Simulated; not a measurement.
# Thickness series of a HfB2/SiC/ZrB2 junction, part 3 of 6

How fast does the current through HfB2/SiC/ZrB2 fall with each added layer? The lower electrode is HfB2 AlB2(0001), the upper one ZrB2 AlB2(0001); the barrier is SiC zinc blende(111) (whole bilayers). In the first transport cell, after relaxation, the nearest pair of electrode and barrier is B–Si at 2.93 Å, along the normal, too long for a bond, at the lower face and B–Si at 2.77 Å, at a slant, too long for a bond, at the upper one. A gap without bonds adds to the barrier. All share a net of side 3.15 Å, which strains the lower electrode by +0.0 %, the upper one by -0.9 % and the barrier by +1.7 %, against typed lattice constants near PBE's. The first steps treat the bulk electrodes alone.

PBE DFT, plane waves, PAW files (the session's first sound run).

So far. Step 4 (Relaxation): The largest force component on a free atom ends at 0.038 eV/Å. At one or more of this run's solves the program warned of density in the dipole ramp over its bound, where dipole, forces and levels can be off.

## Step 5: The open system: T(E)

This step: PBE DFT, plane waves, PAW files; ballistic transmission by layer matching between semi-infinite leads.

System of this step: HfB2/SiC/ZrB2. The cell holds 52 atoms: 32 B, 7 Hf, 3 C, 3 Si and 7 Zr. Its edges and angles: a = 3.150 Å, b = 3.150 Å, c = 73.373 Å, α = 90.0°, β = 90.0°, γ = 120.0°. Regions: left electrode, 23 atoms (16 B and 7 Hf); barrier, 6 atoms (3 C and 3 Si); right electrode, 23 atoms (16 B and 7 Zr). Vacuum lies along c.

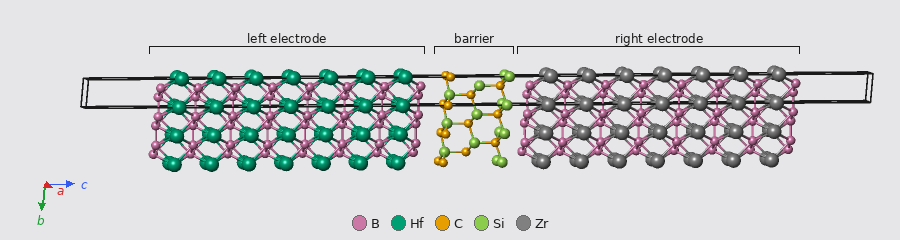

The cell of this step (boron pink, hafnium teal, carbon orange, silicon green, zirconium grey). Bonds to atoms that aren't drawn are left out. 1×3×1 cells are drawn. Some periodic images of atoms are drawn too.

The relaxed core is set between ideal electrode layers (this cell holds 6 atomic planes between the electrodes; where that differs from the relaxed slab, whole periods were copied in or cut out without a new relaxation), which the solver continues as semi-infinite leads. A wide energy window on a coarse mesh (12×12) shows where the Fermi level lies against the barrier's bands; the projected density of states shows how far the metals' states reach in.

Input file input.yaml:

```yaml
crystal:
  lattice:
    - [3.15, 0.0, 0.0]
    - [-1.575, 2.7279800219, 0.0]
    - [0.0, 0.0, 73.3731102412]
  atoms:
    - { symbol: B, position: [0.33333333, 0.66666667, 0.0954027978] }
    - { symbol: B, position: [0.66666667, 0.33333333, 0.0954027978] }
    - { symbol: Hf, position: [0.0, 0.0, 0.1191531923] }
    - { symbol: B, position: [0.33333333, 0.66666667, 0.1429035867] }
    - { symbol: B, position: [0.66666667, 0.33333333, 0.1429035867] }
    - { symbol: Hf, position: [0.0, 0.0, 0.1666539812] }
    - { symbol: B, position: [0.33333333, 0.66666667, 0.1904043756] }
    - { symbol: B, position: [0.66666667, 0.33333333, 0.1904043756] }
    - { symbol: Hf, position: [0.0, 0.0, 0.2141547701] }
    - { symbol: B, position: [0.33333333, 0.66666667, 0.2379051646] }
    - { symbol: B, position: [0.66666667, 0.33333333, 0.2379051646] }
    - { symbol: Hf, position: [0.0, 0.0, 0.261655559] }
    - { symbol: B, position: [0.33333333, 0.66666667, 0.2854059535] }
    - { symbol: B, position: [0.66666667, 0.33333333, 0.2854059535] }
    - { symbol: Hf, position: [0.0, 0.0, 0.309156348] }
    - { symbol: B, position: [0.33333333, 0.66666667, 0.3329067424] }
    - { symbol: B, position: [0.66666667, 0.33333333, 0.3329067424] }
    - { symbol: Hf, position: [0.0, 0.0, 0.3566571369] }
    - { symbol: B, position: [0.33333333, 0.66666667, 0.3804075314] }
    - { symbol: B, position: [0.66666667, 0.33333333, 0.3804075314] }
    - { symbol: Hf, position: [0.0, 0.0, 0.4041579258] }
    - { symbol: B, position: [0.33333333, 0.66666667, 0.4266517002] }
    - { symbol: B, position: [0.66666667, 0.33333333, 0.4266499684] }
    - { symbol: C, position: [0.0, 0.0, 0.461795933] }
    - { symbol: Si, position: [0.33333333, 0.66666667, 0.466564288] }
    - { symbol: C, position: [0.33333333, 0.66666667, 0.4938570305] }
    - { symbol: Si, position: [0.66666667, 0.33333333, 0.5015901769] }
    - { symbol: C, position: [0.66666667, 0.33333333, 0.5280725066] }
    - { symbol: Si, position: [0.0, 0.0, 0.5368692399] }
    - { symbol: B, position: [0.33333333, 0.66666667, 0.5652871956] }
    - { symbol: B, position: [0.66666667, 0.33333333, 0.5659890714] }
    - { symbol: Zr, position: [0.0, 0.0, 0.5895622369] }
    - { symbol: B, position: [0.33333333, 0.66666667, 0.6137956958] }
    - { symbol: B, position: [0.66666667, 0.33333333, 0.6137956958] }
    - { symbol: Zr, position: [0.0, 0.0, 0.6380291546] }
    - { symbol: B, position: [0.33333333, 0.66666667, 0.6622626135] }
    - { symbol: B, position: [0.66666667, 0.33333333, 0.6622626135] }
    - { symbol: Zr, position: [0.0, 0.0, 0.6864960724] }
    - { symbol: B, position: [0.33333333, 0.66666667, 0.7107295312] }
    - { symbol: B, position: [0.66666667, 0.33333333, 0.7107295312] }
    - { symbol: Zr, position: [0.0, 0.0, 0.7349629901] }
    - { symbol: B, position: [0.33333333, 0.66666667, 0.759196449] }
    - { symbol: B, position: [0.66666667, 0.33333333, 0.759196449] }
    - { symbol: Zr, position: [0.0, 0.0, 0.7834299079] }
    - { symbol: B, position: [0.33333333, 0.66666667, 0.8076633667] }
    - { symbol: B, position: [0.66666667, 0.33333333, 0.8076633667] }
    - { symbol: Zr, position: [0.0, 0.0, 0.8318968256] }
    - { symbol: B, position: [0.33333333, 0.66666667, 0.8561302845] }
    - { symbol: B, position: [0.66666667, 0.33333333, 0.8561302845] }
    - { symbol: Zr, position: [0.0, 0.0, 0.8803637433] }
    - { symbol: B, position: [0.33333333, 0.66666667, 0.9045972022] }
    - { symbol: B, position: [0.66666667, 0.33333333, 0.9045972022] }
kpoints:
  mp_grid: { grid: [12, 12, 1] }
scf:
  occupations: { method: fermi_dirac, width: 0.1 }
  max_iter: 150
hamiltonian:
  xc: pbe
output:
  transmission:
    kmesh: [12, 12]
    e_range: [-2, 3]
    de: 0.1
    leads: [[9, 12], [40, 43]]
  dos: { projected: true, e_range: [-6, 5], de: 0.05 }
  write_potential: true
  write_density: true
  volumetric_format: npy
  elf: true
```

Started as:

```
dft run input.yaml --threads 4 --pin off --max-ram 10240MiB --backend cpu --events-out ev --progress --plain --runs-dir out
```

Numbers of over 12 decimals in the logs are rounded to 6 here.

The log of the run:

```text
[...]
Crystal: 52 atoms, lattice volume = 630.505 Å³
Basis set: ecut = 420 eV, 12185 PW (Γ)
Bands: 245, of which v1, the nominal top of the filled ones, is band 193 counted from 1 (192 counted from 0)
Symmetry: 6 space group operations
[...]
k-points: 19 of 144 (time reversal used)
[...]
SCF iter   1: F=—  HF=-147021.055189 eV  |F-HF|=—  |Δ(HF+E_count)|=         —  Δρ=5.63e-3  dr2=1.39e1  ethr=1.77e-3  ⟨swp⟩=7.1  Hψ=21168  notcnv=0  defer=358
[...]
SCF iter  11: F=-147020.897244 eV  HF=-147020.897244 eV  |F-HF|=3.21e-8  |Δ(HF+E_count)|=   1.22e-9  Δρ=9.90e-7  dr2=3.78e-8  ethr=2.59e-11  ⟨swp⟩=17.5  Hψ=20217  notcnv=0
SCF 1 converged in 11 iterations: F = -147020.897244 eV  dr2 = 3.78e-8
[...]
transmission: 115 of 1121 steps passed
transmission: 227 of 1121 steps passed
[...]
transmission: 1121 of 1121 steps passed
WARN: The output density's exchange-correlation potential varies sharply where the density is thin. Do not read a vacuum level from v_tot or v_xc, or from such a field of the output density. On a cell that repeats whose density bears no net charge and no dipole along the vacuum's axis use v_es (v_loc + v_h of the components); under efield.dipole_correction with no amplitude use v_es + v_field, which holds any externa [...]
SCF converged after 11 iterations
Free energy (F): -147020.897244 eV
[...]
Internal energy: -147020.563227 eV  (E = F + TS)
E sigma→0 (E₀):  -147020.730236 eV
Entropy (-TS):   -0.334017 eV (-6.423 meV/atom)
Fermi energy:    12.308882 eV
[...]
--- Band table (eV; the first three rows and the last of 19) ---
  k-point 0: bands = [... 189 lower, 12.7813, 12.9415, 12.9415, 13.0971, 13.0971, 13.1145, 13.1991, 13.1991, ... 48 higher]
  k-point 1: bands = [... 189 lower, 12.7128, 12.8267, 12.9569, 13.1279, 13.2548, 13.3427, 13.4117, 13.4138, ... 48 higher]
  k-point 2: bands = [... 189 lower, 11.7711, 12.1361, 12.4257, 12.6613, 12.7804, 13.2852, 13.6030, 13.7182, ... 48 higher]
  k-point 18: bands = [... 189 lower, 11.8204, 11.8553, 12.3707, 12.3825, 12.6007, 12.6007, 12.6712, 12.6712, ... 48 higher]
--- Transmission ---
  basis      : 73 plane waves across, 59 finite elements along
  points     : 19, standing for a mesh of 12 x 12
  energies   : 51 from -2.000000 to 3.000000 eV about the Fermi level, 0.100000 eV apart; the leads are filled to 0.000000 eV, and channels, transmission and decay are at 0.000000 eV
  crystal 0  : B2Hf1, at the sites [9, 12], period 3.4853 Å, over 24.40 Å; its Hamiltonian steps by up to 68.9 meV: too much for a lead, lay more layers or, if its atoms are ordered, name the step of that order
    offset         : up to 0.0000 Å between an atom of the period and one for which it stands
    channels       : 3.402778e-1 a spin
    conductance    : none, the energies end too early or step too widely for 300 K: set another output.transmission.e_range or a lower de, or, where they end at an eighth of basis.ecutwfc, a higher one
    slowest decay  : 0.1028 /Å at (0.2500, 0.1667)
  crystal 1  : Zr1B2, at the sites [40, 43], period 3.5562 Å, over 24.89 Å; its Hamiltonian steps by up to 57.6 meV: too much for a lead, lay more layers or, if its atoms are ordered, name the step of that order
[...]
channels       : 3.402778e-1 a spin
[...]
slowest decay  : 0.1188 /Å at (0.2500, 0.1667)
  junction   : crystal 0 to crystal 1, 20.77 to 52.34 Å
    transmission   : 6.844024e-2 a spin
[...]
```

It took 8.8 min on 4 threads of Arm Neoverse N1, shared host; peak memory 5.2 GiB; 34 min of CPU time.

This step gave:

| Item | Value |
| --- | --- |
| free energy | -147020.8972 eV |
| Fermi energy | 12.31 eV |
| level to which the leads are filled | 0 eV from the Fermi level |
| transmission at the Fermi level (a spin, zone mean) | 0.06844 |
| channels of the lower lead | 0.3403 |
| channels of the upper lead | 0.3403 |
| potential step in the lower lead | 68.9 meV |
| potential step in the upper lead | 57.6 meV |

One spin. Transmission, zone mean against energy, zero at the Fermi level:

```csv
energy (eV),"transmission, zone mean"
-2.00,0.0986
-1.60,0.139
-1.40,0.182
-1.20,0.0580
-0.80,0.106
-0.50,0.0561
-0.10,0.0684
0.00,0.0684
0.30,0.0482
0.70,0.0650
1.10,0.0166
1.50,0.0132
1.80,0.0146
2.20,0.0203
2.60,0.106
2.70,0.127
2.90,0.131
3.00,0.108
```

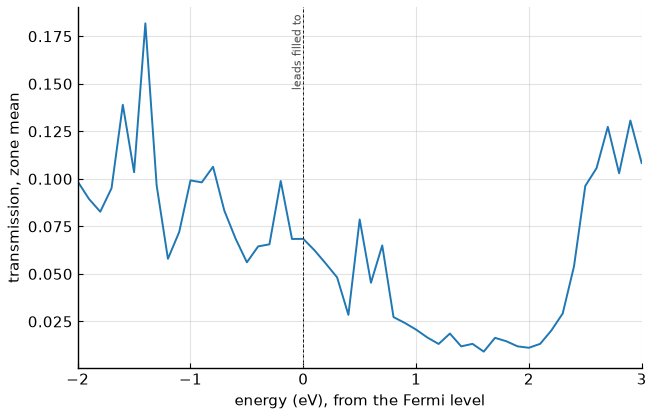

Transmission, zone mean, plotted against energy.

One spin. Open channels, zone mean against energy, zero at the Fermi level:

```csv
energy (eV),lower lead,upper lead
-2.000,0.854,0.75
-1.500,0.604,0.729
-1.000,0.632,0.646
-0.500,0.174,0.215
0.000,0.340,0.340
0.500,0.688,0.549
1.000,1.02,1.03
1.500,1.41,1.49
2.000,1.60,1.81
2.500,1.74,2.01
3.000,2.01,1.97
```

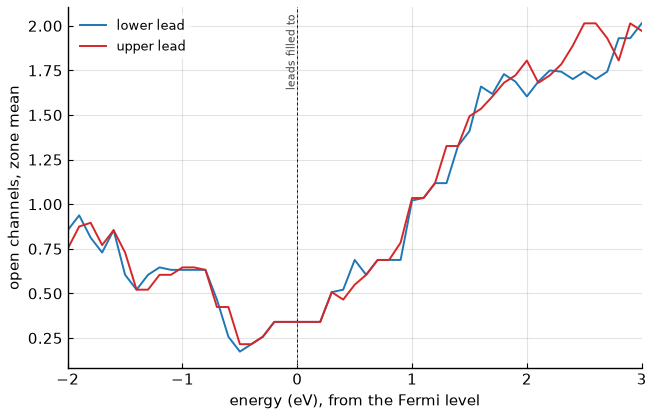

Open channels, zone mean against energy.

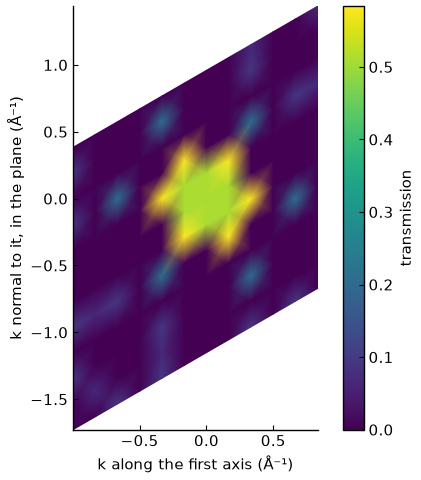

Transmission over k1 and k2. At 0.0000 eV from the Fermi level.

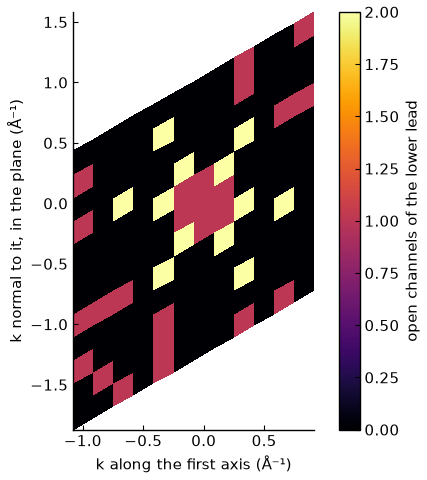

Open channels of the lower lead over k1 and k2. At 0.0000 eV from the Fermi level.

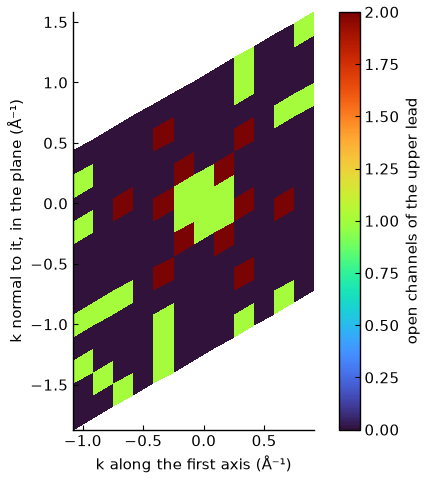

Open channels of the upper lead over k1 and k2. At 0.0000 eV from the Fermi level.

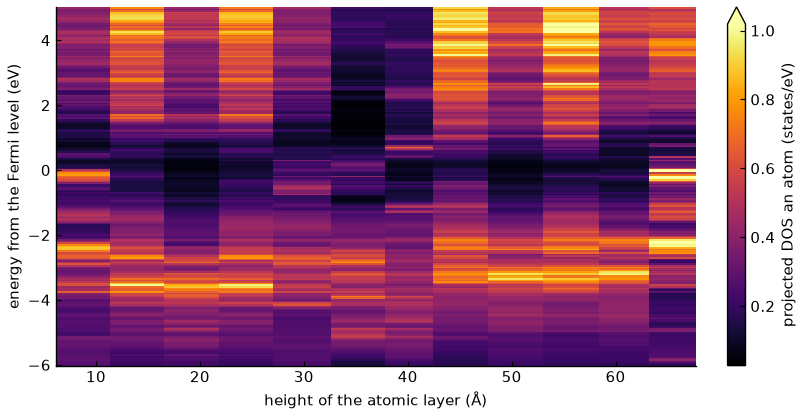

Projected DOS an atom over height of the atomic layer and energy from the Fermi level. Layers: B2 Hf B2 Hf B2 Hf B2 Hf B2 Hf B2 Hf B2 Hf B2 SiC C Si C Si B2 Zr B2 Zr B2 Zr B2 Zr B2 Zr B2 Zr B2 Zr B2; projections on atoms miss part of the total, and the computed bands can run out at the top of the range; a column is the mean of 3 neighbouring layers, the last of those left over.

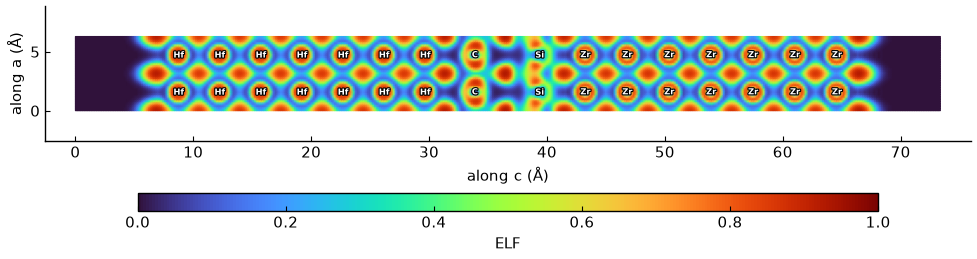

ELF in the ca plane at fractional y = 0.000, with atoms of Hf and C and Si and Zr within 0.2 Å of it. It is the smooth field of the valence electrons, not physical close to the nuclei. The map starts off the cell's origin, so that atoms lie inside it.

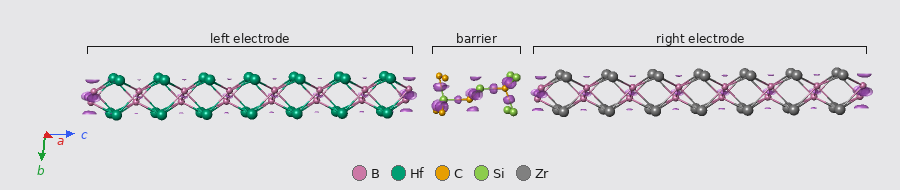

Surface of ELF = 0.85. Bonds to atoms that aren't drawn are left out.

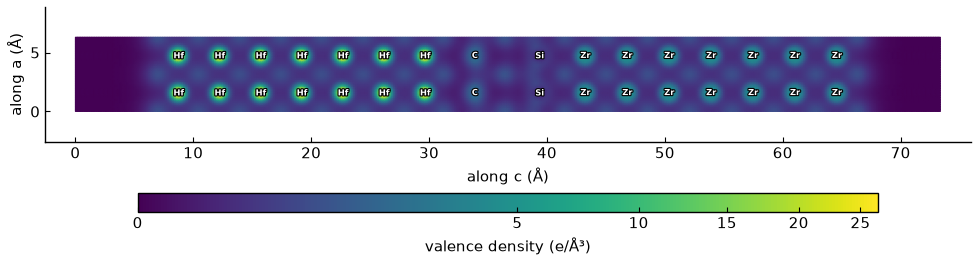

Valence density in the ca plane at fractional y = 0.000, with atoms of Hf and C and Si and Zr within 0.2 Å of it. It is the smooth field of the valence electrons, not physical close to the nuclei. The map starts off the cell's origin, so that atoms lie inside it. The colour scale is stretched toward low values.

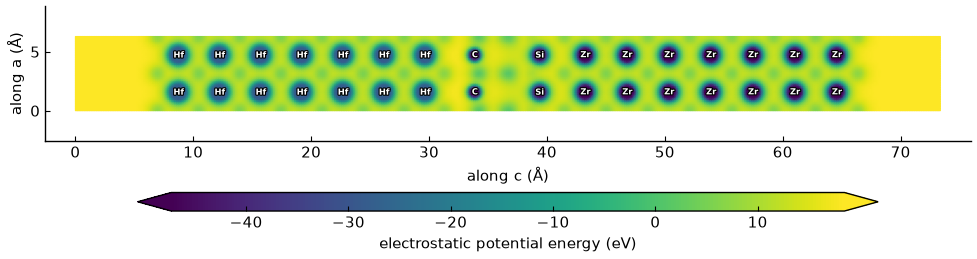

Electrostatic potential energy in the ca plane at fractional y = 0.000, with atoms of Hf and C and Si and Zr within 0.2 Å of it. With pseudopotentials it is smooth inside the atoms' cores, unlike the true potential. The map starts off the cell's origin, so that atoms lie inside it.

At the Fermi level the transmission is 0.068, as a zone mean for one spin on this coarse mesh. At the Fermi level the layers of this cell's barrier hold from 0.054 to 0.64 states an eV and atom: none is empty there, through tails of the electrodes' states or through bands of its own. In the worse lead the potential repeats within 69 meV, which the program flags as too much for a lead, so G carries that doubt.

(Continued in part 4 of 6.)

[Logs are printed without paths, hosts, clocks, repeated set-up lines and the standing remarks that a program may print on its own settings, such as how far it seeks lower states.]

[Hosts, paths, dates, database ids (printed as entryN), source tags and the programs' standing remarks are cut or masked in the printed files.]
